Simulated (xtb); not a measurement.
# doublet CH4BrNOSi−, step by step

Aim: a structure relaxation (doublet CH4BrNOSi−, GFN2-xTB), then the harmonic vibrations (doublet CH4BrNOSi−, GFN2-xTB) of CH4BrNOSi. 

The calculation is run with xtb 6.7.1.

3 further runs of the same task are left out: 3 set aside as unsound or not needed.

### Step 1. The system as given

CH4BrNOSi−: 9 atoms, total charge -1, spin state doublet. SMILES of the parent species: `O/C(Br)=N/[SiH3]`. The shape comes from a force field and isn't a relaxed structure. This is one conformer, not always the lowest. That shape belongs to the parent species and isn't relaxed for this state. The run starts from this shape.

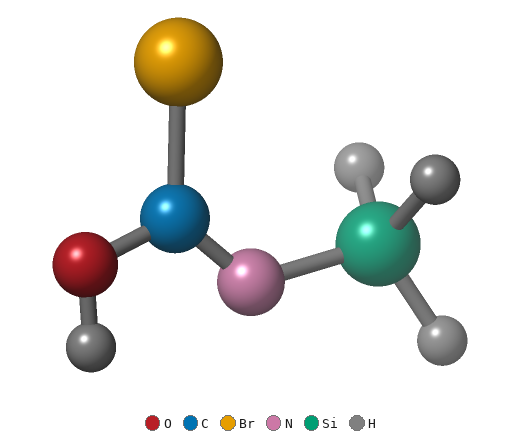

Viewed from a chosen angle; oxygen red, carbon blue, bromine amber, nitrogen pink, silicon teal, hydrogen grey.

### Step 2. A geometry optimisation at GFN2-xTB (ALPB furane) (run 1)

File input.xyz:

```xyz
9
CH4BrNOSi
O     -1.624600     1.473500     0.876900
C     -0.547100     0.805800     0.694000
Br     0.802700     1.092500     1.956800
N     -0.494500     0.041900    -0.329500
Si     0.766000    -0.987400    -0.769300
H     -2.261600     1.272300     0.136700
H      1.971000    -0.124200    -1.014000
H      0.443200    -1.723200    -1.977300
H      1.033400    -1.897300     0.408600
```

Run with:

```
$ xtb input.xyz --gfn2 --alpb furane -o tight -c -1 -u 1 > out.txt
```

The log of the run:

```text
* xtb version 6.7.1
   ID    Z sym.   atoms
    1    8 O      1
    2    6 C      2
    3   35 Br     3
    4    7 N      4
    5   14 Si     5
    6    1 H      6-9

           -------------------------------------------------
          |                Calculation Setup                |
           -------------------------------------------------

          program call               : xtb input.xyz --gfn2 --alpb furane -o tight -c -1 -u 1
          coordinate file            : input.xyz
          omp threads                :                     1

           -------------------------------------------------
          |                 G F N 2 - x T B                 |
           -------------------------------------------------

      * Hamiltonian:
        H0-scaling (s, p, d)           1.850000    2.230000    2.230000
        zeta-weighting                 0.500000
      * Dispersion:
        s8                             2.700000
        a1                             0.520000
        a2                             5.000000
        s9                             5.000000
      * Repulsion:
        kExp                           1.500000    1.000000
        rExp                           1.000000
      * Coulomb:
        alpha                          2.000000
        third order                    shell-resolved
        anisotropic                    true
        a3                             3.000000
        a5                             4.000000
        cn-shift                       1.200000
        cn-exp                         4.000000
        max-rad                        5.000000

      * Solvation model:               ALPB
        Solvent                        furane
        Parameter file                 internal GFN2-xTB/ALPB
        Dielectric constant                2.9400E+00
        Reference state                gsolv [1 M gas/solution]
        Free energy shift                  1.9866E-03 Eh       1.2466E+00 kcal/mol
        Temperature                        2.9815E+02 K
        Density                            9.3600E-01 kg/L
        Solvent mass                       6.8070E+01 g/mol
        Interaction kernel             P16
        Born radius scaling (c1)           1.2887E+00
        Born radii integrator          GBOBC
        Born offset                        0.0000E+00 a0       0.0000E+00 AA
        H-bond correction              true
        Ion screening                  false
        Surface tension                    1.0000E-05 Eh       1.5569E+01 dyn/cm
        Grid points                               230 per atom

          ...................................................
          :                      SETUP                      :
          :.................................................:
          :  # basis functions                  36          :
          :  # atomic orbitals                  34          :
          :  # shells                           16          :
          :  # electrons                        31          :
          :  max. iterations                   250          :
          :  Hamiltonian                  GFN2-xTB          :
          :  restarted?                      false          :
          :  GBSA solvation                   true          :
          :  PC potential                    false          :
          :  electronic temp.          300.0000000     K    :
          :  accuracy                    1.0000000          :
          :  -> integral cutoff          0.2500000E+02      :
          :  -> integral neglect         0.1000000E-07      :
          :  -> SCF convergence          0.1000000E-05 Eh   :
          :  -> wf. convergence          0.1000000E-03 e    :
          :  Broyden damping             0.4000000          :
          :  net charge                         -1          :
          :  unpaired electrons                  1          :
          ...................................................

 iter      E             dE          RMSdq      gap      omega  full diag
   1    -17.2932359 -0.172932E+02  0.703E+00    0.81       0.0  T
   2    -17.3271578 -0.339219E-01  0.458E+00    0.82       1.0  T
   3    -17.3194576  0.770023E-02  0.228E+00    0.86       1.0  T
[... 11 lines of this table left out ...]
  15    -17.3395568 -0.179554E-09  0.206E-04    0.70     161.5  T

   *** convergence criteria satisfied after 15 iterations ***

         #    Occupation            Energy/Eh            Energy/eV
      -------------------------------------------------------------
         1        2.0000           -0.7800383             -21.2259
       ...           ...                  ...                  ...
        10        2.0000           -0.3680187             -10.0143
        11        2.0000           -0.3592881              -9.7767
        12        2.0000           -0.3547359              -9.6529
[... 8 lines of this table left out ...]
        21                          0.0449873               1.2242
       ...                                ...                  ...
        34                          0.8100321              22.0421
      -------------------------------------------------------------
                  HL-Gap            0.0255577 Eh            0.6955 eV
             Fermi-level           -0.1799114 Eh           -4.8956 eV

[... 51 lines left out ...]
          :   energy convergence         0.1000000E-05 Eh   :
[... 27 lines left out ...]
 * total energy  :   -17.2142978 Eh     change       -0.6511058E-10 Eh
[... 33 lines left out ...]
 * total energy  :   -17.2415098 Eh     change       -0.8742318E-02 Eh
[... 33 lines left out ...]
 * total energy  :   -17.2472246 Eh     change       -0.1074790E-01 Eh
[... 33 lines left out ...]
 * total energy  :   -17.2543346 Eh     change       -0.5140377E-02 Eh
[... 33 lines left out ...]
 * total energy  :   -17.2575654 Eh     change       -0.6502732E-03 Eh
[... 33 lines left out ...]
 * total energy  :   -17.2589453 Eh     change       -0.4175640E-03 Eh
[... 33 lines left out ...]
 * total energy  :   -17.2591121 Eh     change       -0.3047639E-04 Eh
[... 33 lines left out ...]
 * total energy  :   -17.2591675 Eh     change       -0.3359478E-04 Eh
[... 33 lines left out ...]
 * total energy  :   -17.2592860 Eh     change       -0.9145656E-04 Eh
[... 33 lines left out ...]
 * total energy  :   -17.2594180 Eh     change       -0.7815080E-04 Eh
[... 44 lines left out ...]
 * total energy  :   -17.2595514 Eh     change       -0.8460498E-04 Eh
[... 33 lines left out ...]
 * total energy  :   -17.2597489 Eh     change       -0.9969856E-04 Eh
[... 33 lines left out ...]
 * total energy  :   -17.2598659 Eh     change       -0.6512993E-04 Eh
[... 33 lines left out ...]
 * total energy  :   -17.2599782 Eh     change       -0.4293583E-04 Eh
[... 33 lines left out ...]
 * total energy  :   -17.2601155 Eh     change       -0.8002458E-04 Eh
[... 33 lines left out ...]
 * total energy  :   -17.2602042 Eh     change       -0.4405661E-04 Eh
[... 33 lines left out ...]
 * total energy  :   -17.2602703 Eh     change       -0.1941776E-04 Eh
[... 34 lines left out ...]
 * total energy  :   -17.2602900 Eh     change       -0.6002932E-05 Eh
[... 34 lines left out ...]
 * total energy  :   -17.2602972 Eh     change       -0.1570244E-05 Eh
[... 23 lines left out ...]
   *** GEOMETRY OPTIMIZATION CONVERGED AFTER 38 ITERATIONS ***
[... 18 lines left out ...]
 final structure:
[... 50 lines left out ...]
          :  -> SCF convergence          0.1000000E-05 Eh   :
[... 11 lines left out ...]
   *** convergence criteria satisfied after 3 iterations ***
[... 16 lines left out ...]
 SCC (total)                   0 d,  0 h,  0 min,  0.005 sec
 SCC setup                      ...        0 min,  0.000 sec (  3.285%)
 Dispersion                     ...        0 min,  0.000 sec (  0.565%)
 classical contributions        ...        0 min,  0.000 sec (  0.154%)
 integral evaluation            ...        0 min,  0.001 sec ( 20.554%)
 iterations                     ...        0 min,  0.002 sec ( 30.853%)
 molecular gradient             ...        0 min,  0.002 sec ( 41.378%)
 printout                       ...        0 min,  0.000 sec (  2.872%)

         :::::::::::::::::::::::::::::::::::::::::::::::::::::
         ::                     SUMMARY                     ::
         :::::::::::::::::::::::::::::::::::::::::::::::::::::
         :: total energy             -17.260297844679 Eh    ::
         :: w/o Gsasa/hb/shift       -17.254938070065 Eh    ::
         :: gradient norm              0.000401172755 Eh/a0 ::
         :: HOMO-LUMO gap              2.162807646471 eV    ::
         ::.................................................::
         :: SCC energy               -17.380808932982 Eh    ::
         :: -> isotropic ES            0.179856753521 Eh    ::
         :: -> anisotropic ES          0.002866730450 Eh    ::
         :: -> anisotropic XC          0.000960044496 Eh    ::
         :: -> dispersion             -0.006919858151 Eh    ::
         :: -> Gsolv                  -0.072816925311 Eh    ::
         ::    -> Gelec               -0.067457150697 Eh    ::
         ::    -> Gsasa               -0.007334318614 Eh    ::
         ::    -> Ghb                 -0.000012060921 Eh    ::
         ::    -> Gshift               0.001986604922 Eh    ::
         :: repulsion energy           0.120511088303 Eh    ::
         :: add. restraining           0.000000000000 Eh    ::
         :: total charge              -1.000000000000 e     ::
         :::::::::::::::::::::::::::::::::::::::::::::::::::::

           -------------------------------------------------
          |                Property Printout                |
           -------------------------------------------------

    * Orbital Energies and Occupations

         #    Occupation            Energy/Eh            Energy/eV
      -------------------------------------------------------------
         1        2.0000           -0.7224672             -19.6593
       ...           ...                  ...                  ...
         4        2.0000           -0.5861791             -15.9507
         5        2.0000           -0.5605567             -15.2535
         6        2.0000           -0.4905181             -13.3477
[... 20 lines of this table left out ...]
        27                          0.1884654               5.1284
       ...                                ...                  ...
        34                          0.8119386              22.0940
      -------------------------------------------------------------
                  HL-Gap            0.0794817 Eh            2.1628 eV
             Fermi-level           -0.2347890 Eh           -6.3889 eV

     #   Z          covCN         q      C6AA      α(0)
     1   8          1.659    -0.387    20.599     6.127
     2   6          2.203     0.146    26.970     8.404
     3  35          0.397    -0.742   193.370    22.369
[... 5 lines of this table left out ...]
     9   1          0.917    -0.123     6.454     3.973

 Mol. C6AA /au·bohr⁶  :       2266.795716
 Mol. C8AA /au·bohr⁸  :      88580.976377
 Mol. α(0) /au        :         77.933195

Wiberg/Mayer (AO) data.
largest (>0.10) Wiberg bond orders for each atom

 ---------------------------------------------------------------------------
     #   Z sym  total        # sym  WBO       # sym  WBO       # sym  WBO
 ---------------------------------------------------------------------------
     1   8      2.179 --     2      1.160     6      0.861
     2   6      3.427 --     4      1.854     1      1.160     3      0.311
     3  35      0.469 --     2      0.311
     4   7      3.289 --     2      1.854     5      1.149
     5  14      3.917 --     4      1.149     9      0.885     7      0.883
                             8      0.879
     6   1      0.909 --     1      0.861
     7   1      0.982 --     5      0.883
     8   1      0.976 --     5      0.879
     9   1      0.985 --     5      0.885
 ---------------------------------------------------------------------------

Topologies differ in total number of bonds
Writing topology from bond orders to xtbtopo.mol

molecular dipole:
                 x           y           z       tot (Debye)
 q only:       -1.113      -1.570      -3.493
   full:       -1.318      -1.483      -3.744      10.769
molecular quadrupole (traceless):
                xx          xy          yy          xz          yz          zz
 q only:        8.136      -4.961       5.423      -5.514     -15.560     -13.559
  q+dip:        9.520      -6.033       6.737      -6.082     -19.259     -16.257
   full:        9.382      -5.682       6.766      -6.180     -18.729     -16.147

           -------------------------------------------------
          |                Geometry Summary                 |
           -------------------------------------------------

      molecular mass/u    :      154.0376335
   center of mass at/Å    :        0.3132160       0.6529605       1.2250391
  moments of inertia/u·Å² :        0.1592263E+03   0.4139196E+03   0.5636844E+03
rotational constants/cm⁻¹ :        0.1058722E+00   0.4072683E-01   0.2990615E-01

 * 7 selected distances

     #   Z          #   Z                                           value/Å
     1   8          2   6                                         1.3260949
     2   6          4   7                                         1.2573167
     4   7          5  14                                         1.6960286 (max)
     1   8          6   1                                         0.9791102 (min)
     5  14          7   1                                         1.4709155
     5  14          8   1                                         1.4723188
     5  14          9   1                                         1.4687826

 * 5 distinct bonds (by element types)

   Z      Z             #   av. dist./Å        max./Å        min./Å
   6 C    7 N           1     1.2573167     1.2573167     1.2573167
   1 H    8 O           1     0.9791102     0.9791102     0.9791102
   6 C    8 O           1     1.3260949     1.3260949     1.3260949
   1 H   14 Si          3     1.4706723     1.4723188     1.4687826
   7 N   14 Si          1     1.6960286     1.6960286     1.6960286

optimized geometry written to: xtbopt.xyz

           -------------------------------------------------
          | TOTAL ENERGY              -17.260297844679 Eh   |
          | GRADIENT NORM               0.000401172755 Eh/α |
          | HOMO-LUMO GAP               2.162807646471 eV   |
           -------------------------------------------------

------------------------------------------------------------------------
------------------------------------------------------------------------
 total:
 * wall-time:     0 d,  0 h,  0 min,  0.318 sec
 *  cpu-time:     0 d,  0 h,  0 min,  0.318 sec
 * ratio c/w:     1.000 speedup
 SCF:
 * wall-time:     0 d,  0 h,  0 min,  0.010 sec
 *  cpu-time:     0 d,  0 h,  0 min,  0.010 sec
 * ratio c/w:     0.998 speedup
 ANC optimizer:
 * wall-time:     0 d,  0 h,  0 min,  0.296 sec
 *  cpu-time:     0 d,  0 h,  0 min,  0.296 sec
 * ratio c/w:     1.000 speedup
```

Standard error:

```text
normal termination of xtb
```

It also wrote xtbopt.xyz:

```text
9
 energy: -17.260297844679 gnorm: 0.000401172755 xtb: 6.7.1 (unknown-commit)
O           -1.84187580535081        1.40691309492931        0.79996354556448
C           -0.89882346467428        0.47496213604957        0.77452588205099
Br           0.86777401789315        1.29927955051949        2.43677258100420
N           -0.43164551434506       -0.01606691268299       -0.28447371573701
Si           0.84228990859981       -1.03366871698751       -0.75147220598594
H           -2.02139206220281        1.78357155234338       -0.08578971182532
H            1.86640874282108       -0.17717372729011       -1.36887722898395
H            0.21008010703351       -1.88252211464550       -1.77493734375835
H            1.49568407022505       -1.90139486223429        0.23718819767073
```

Run time: 0.34 s. Hardware: 1 thread of Arm Neoverse N1, shared host.

Step by step:

| step | energy from the first frame kept (eV) |
| --- | --- |
| 0 | 0.0000 |
| 2 | -0.7405 |
| 4 | -0.8960 |
| 6 | -1.0895 |
| 8 | -1.1774 |
| 10 | -1.2149 |
| 12 | -1.2195 |
| 14 | -1.2210 |
| 16 | -1.2242 |
| 18 | -1.2278 |
| 20 | -1.2314 |
| 22 | -1.2368 |
| 24 | -1.2400 |
| 26 | -1.2430 |
| 28 | -1.2468 |
| 30 | -1.2492 |
| 32 | -1.2510 |
| 34 | -1.2515 |
| 36 | -1.2517 |
| 37 | -1.2517 |

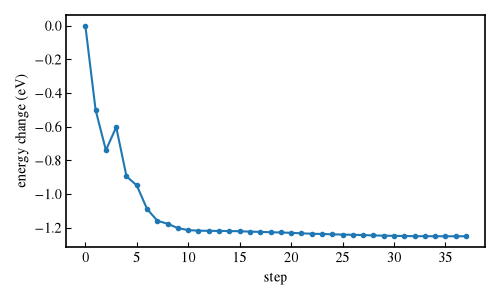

Energy along the run.

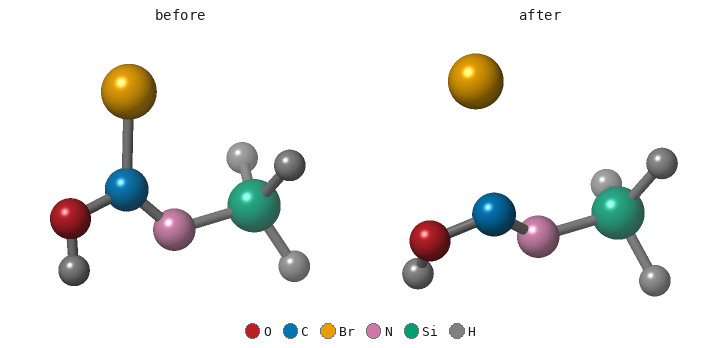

Before and after, at one scale.

After the run. Bond lengths: O1–C2 1.326 Å, C2–N4 1.257 Å, N4–Si5 1.696 Å, O1–H6 0.979 Å, Si5–H7 1.471 Å, Si5–H8 1.472 Å, Si5–H9 1.469 Å. Angles: O1–C2–N4 123.7°, C2–N4–Si5 138.2°, C2–O1–H6 112.5°, N4–Si5–H7 106.8°, N4–Si5–H8 102.4°, N4–Si5–H9 120.2°, H7–Si5–H8 110.1°, H7–Si5–H9 108.5°, H8–Si5–H9 108.6°. A long bond or contact: C2–Br3 2.562 Å.

(Part 1 of 2 ends here.)
